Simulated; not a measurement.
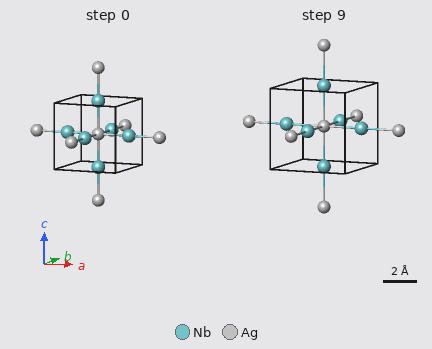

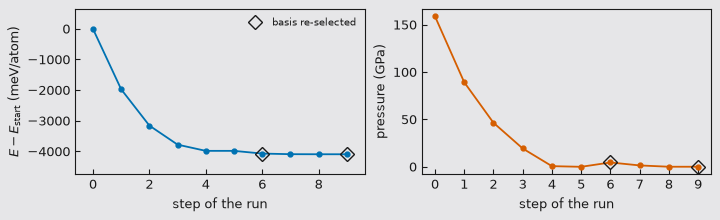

First and last geometry of a relaxation of crystalline Nb$_{3}$Ag (a generated structure, set up in Pm-3m) (coarse preliminary run), with the history of the run. A ball-and-stick model of the cell of the calculation, seen slightly off an axis.

Computed with DFT PBE, scalar-relativistic, plane waves, PAW. Settings: plane-wave cutoff 420 eV; k-point mesh 4 × 4 × 4; occupations gaussian; smearing width 0.1 eV; no spin polarisation; cell and atoms relaxed; force threshold 0.04 eV/Å; at most 70 steps.

Read the history and describe the run.

Answer. It converged. The atoms keep their places relative to the cell (all moves are under 0.005 Å). The volume changes by +81.9 %, with a = b = c 4.088 → 4.990 Å (+22.1 %). Among the contacts that change: Nb–Nb 2.891 → 3.528 Å, Ag–Nb 2.044 → 2.495 Å. The space group stays Pm-3m (No. 221). After 7 accepted moves (9 points after the start) the energy has fallen by 4093 meV per atom. All forces vanish by symmetry, so only the cell relaxes. The pressure goes from 158.93 to 0.02 GPa. At 2 points the geometry stayed and the basis and grid were re-selected for the new cell (energy shift of 88.2 meV per atom at most each time). Cost: 18 s on 1 thread of Arm Neoverse V2 (shared host), peak memory 0.38 GiB.

Limits of the set-up: the k-point mesh may be coarse for a cell with partly filled bands.
